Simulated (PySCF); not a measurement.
# NMR shielding calculation of C7H10NP

C7H10NP, SMILES CP(C)c1ccccn1, computed with GIAO PBE0/pcSseg-1 NMR shielding, non-relativistic, IEF-PCM acetone (PySCF 2.14.0).

The geometry comes from this level: PBE0-D3(BJ)/def2-SVP. It belongs to a series of runs on one base structure; here: solvent acetone. Figures and captions count atoms from 1; the log counts them from 0 in places.

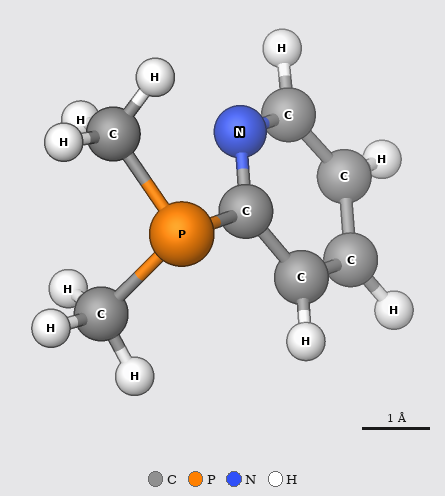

Fig. 1: The structure (ball-and-stick view, seen at a tilt).

**The input**
```
{"job": {"kind": "nmr", "xc": "PBE0", "basis": "pcSseg-1", "solvent": "acetone", "pop": true}, "charge": 0, "multiplicity": 1}
C     -2.471400    -0.607753    -0.600902
P     -1.753938    -0.120348     1.039035
C     -2.297096     1.634049     1.130672
C      0.005612     0.113115     0.521821
C      0.774421    -1.014590     0.192402
C      2.102724    -0.839889    -0.174960
C      2.632669     0.450021    -0.179475
C      1.797397     1.502955     0.185766
N      0.519191     1.344213     0.522134
H     -3.566842    -0.659583    -0.505866
H     -2.211739     0.104679    -1.399380
H     -2.114187    -1.609539    -0.881853
H     -2.032061     2.200144     0.225716
H     -1.808321     2.115299     1.989060
H     -3.385998     1.656443     1.288894
H      0.330510    -2.013066     0.231006
H      2.721875    -1.699174    -0.445505
H      3.672945     0.636986    -0.453864
H      2.180024     2.530343     0.204878
```

The first line tells a small driver script what to run in PySCF; the rest is the geometry in Å.

Machine: 1 CPU thread, shared host.

Command:
```bash
OMP_NUM_THREADS=1 python <driver script> task.json out
```

**Log**
```
coarse grid: 16488 points
cycle   1  E = -668.2017878493  dE =  1.190e+00  |g| = 4.146e-01  |ddm| = 4.128e+00
cycle   2  E = -668.1966814023  dE =  5.106e-03  |g| = 4.544e-01  |ddm| = 8.258e-01
cycle   3  E = -668.2462940614  dE = -4.961e-02  |g| = 5.950e-02  |ddm| = 3.806e-01
cycle   4  E = -668.2468655919  dE = -5.715e-04  |g| = 3.302e-02  |ddm| = 6.987e-02
cycle   5  E = -668.2470975227  dE = -2.319e-04  |g| = 7.550e-03  |ddm| = 3.419e-02
cycle   6  E = -668.2471103528  dE = -1.283e-05  |g| = 2.809e-03  |ddm| = 1.060e-02
cycle   7  E = -668.2471123065  dE = -1.954e-06  |g| = 7.171e-04  |ddm| = 3.127e-03
final grid: 155096 points
cycle   8  E = -668.2998122279  dE = -3.621e-05  |g| = 9.198e-03  |ddm| = 4.383e-02
cycle   9  E = -668.2998058685  dE =  6.359e-06  |g| = 1.070e-02  |ddm| = 1.744e-02
cycle  10  E = -668.2998337049  dE = -2.784e-05  |g| = 1.336e-03  |ddm| = 9.477e-03
cycle  11  E = -668.2998341106  dE = -4.058e-07  |g| = 3.106e-04  |ddm| = 1.355e-03
cycle  12  E = -668.2998341313  dE = -2.063e-08  |g| = 7.765e-05  |ddm| = 3.387e-04
cycle  13  E = -668.2998341327  dE = -1.407e-09  |g| = 2.828e-05  |ddm| = 1.108e-04
cycle  14  E = -668.2998341329  dE = -2.019e-10  |g| = 7.255e-06  |ddm| = 3.234e-05
```

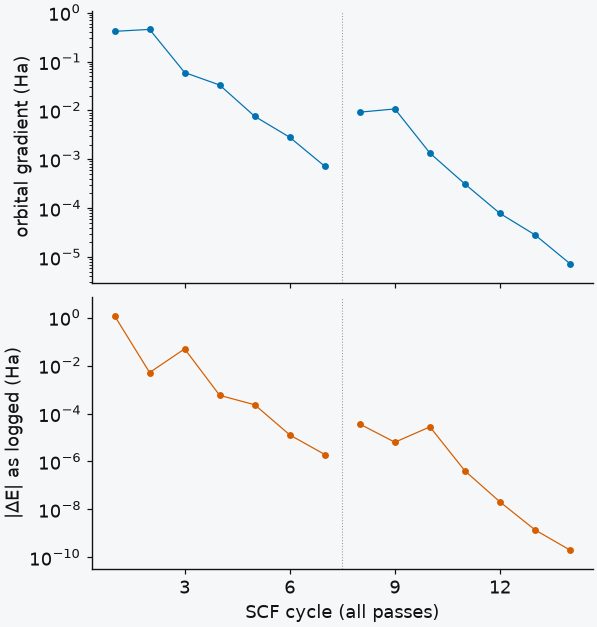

Fig. 2: Convergence of the self-consistent field: orbital gradient and size of the energy change against the SCF cycle. The dotted line marks the change from a coarse to the final integration grid. The first 7 cycles use a coarse grid, the final grid takes over at cycle 8, and the field converges after 14 cycles in all.

```
converged SCF energy = -668.2998341329

GIAO shielding tensors (ppm)
atom      isotropic    diamagn.    paramagn.     s11        s22        s33       span
  0 C      166.850     252.531     -85.681    151.019    165.113    184.418     33.399
  1 P      367.337     967.811    -600.474    304.796    348.989    448.226    143.429
  2 C      172.208     252.881     -80.673    165.770    170.005    180.849     15.079
  3 C       10.094     261.121    -251.027    -82.291    -32.385    144.958    227.250
  4 C       49.963     256.821    -206.858    -66.941     45.676    171.155    238.096
  5 C       42.372     252.898    -210.525    -72.516     19.497    180.136    252.652
  6 C       56.548     258.652    -202.104    -56.504     49.343    176.804    233.307
  7 C       28.799     251.048    -222.249    -81.789     24.234    143.951    225.741
  8 N      -83.242     333.283    -416.525   -380.023   -167.573    297.869    677.892
  9 H       29.961      29.029       0.932     25.274     27.028     37.582     12.307
 10 H       30.068      31.635      -1.567     26.145     28.732     35.328      9.182
 11 H       29.821      31.128      -1.308     24.942     27.863     36.658     11.717
 12 H       29.695      31.773      -2.078     25.776     27.664     35.644      9.868
 13 H       29.738      30.109      -0.370     25.154     26.798     37.263     12.109
 14 H       30.072      28.137       1.935     25.286     27.573     37.358     12.071
 15 H       23.527      32.886      -9.359     19.640     21.320     29.620      9.980
 16 H       23.297      30.106      -6.809     19.858     23.632     26.402      6.543
 17 H       23.858      29.583      -5.726     21.000     23.884     26.690      5.690
 18 H       22.454      29.444      -6.990     18.092     22.958     26.314      8.222
```

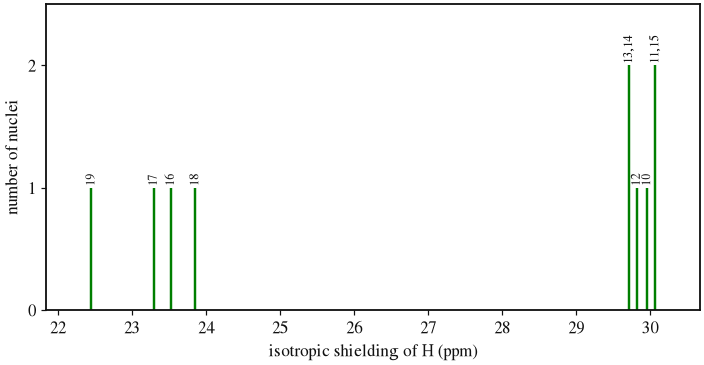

Fig. 3: Isotropic shieldings of the hydrogen nuclei in this fixed geometry, labelled by atom number; shielding grows to the right, so chemical shift grows to the left. The least shielded is H19 (22.5 ppm), the most shielded H15 (30.1 ppm).

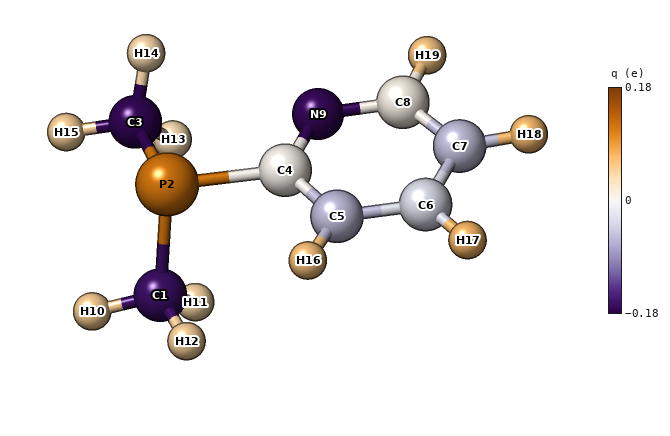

Fig. 4: Hirshfeld charges, as the colour of each atom (ball-and-stick view, seen at a tilt; atoms are numbered from 1 in the order of the input). By element: C −0.17 to +0.01, P +0.12, N −0.17 and H +0.03 to +0.07 e.

**Results in brief**

```json
{"quantity": "outcome", "value": "converged"}
{"quantity": "total energy", "value": "−668.299834 hartree"}
{"quantity": "HOMO", "value": "−6.51 eV"}
{"quantity": "LUMO", "value": "−0.88 eV"}
{"quantity": "dipole moment", "value": "2.80 D"}
{"quantity": "isotropic shielding, C", "value": "10.1 to 172.2 ppm"}
{"quantity": "isotropic shielding, P", "value": "367.3 ppm"}
{"quantity": "isotropic shielding, N", "value": "−83.2 ppm"}
{"quantity": "isotropic shielding, H", "value": "22.5 to 30.1 ppm"}
{"quantity": "wall time", "value": "80 s"}
{"quantity": "peak memory", "value": "1.2 GiB"}
```

Hardware: one thread of Intel Xeon Platinum 8259CL. The machine was shared with other jobs.
